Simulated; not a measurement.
# 43CaO–43SiO₂–14Al₂O₃ (mol %) glass: a cell of the computed structure

A 43CaO–43SiO₂–14Al₂O₃ (mol %) glass at 2.83 g/cm³. The cell comes from a melt at 4500 K, run with the pair potential of Pedone and co-workers (2006) and cooled to 300 K at 10 K/ps. After that the atoms were relaxed with PBE in the fixed cell. The frame is the periodic cell; solids at its faces reach over the edge.

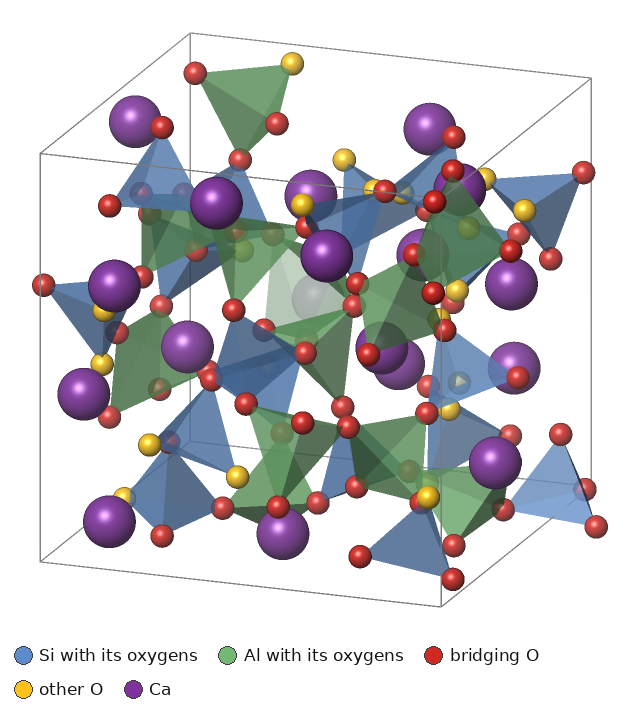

Each solid has a Si or Al atom inside and that atom's oxygens at its corners. 51 of the 72 oxygens (red) bridge: they belong to two or more such atoms. The other 21 (yellow) don't. Of the 50 pairs of neighbouring polyhedra, 49 share a corner and 1 an edge. Real glass of this kind has fewer aluminium atoms without exactly four oxygens; some of these come from the fast quench.

Cost of the run (relaxation of atoms, PBE, Ca3Al2Si3O12, 120 atoms, k-mesh 1×1×1, cutoff 420 eV): 3.1 min of wall time on 4 threads of Arm Neoverse V2, shared host.
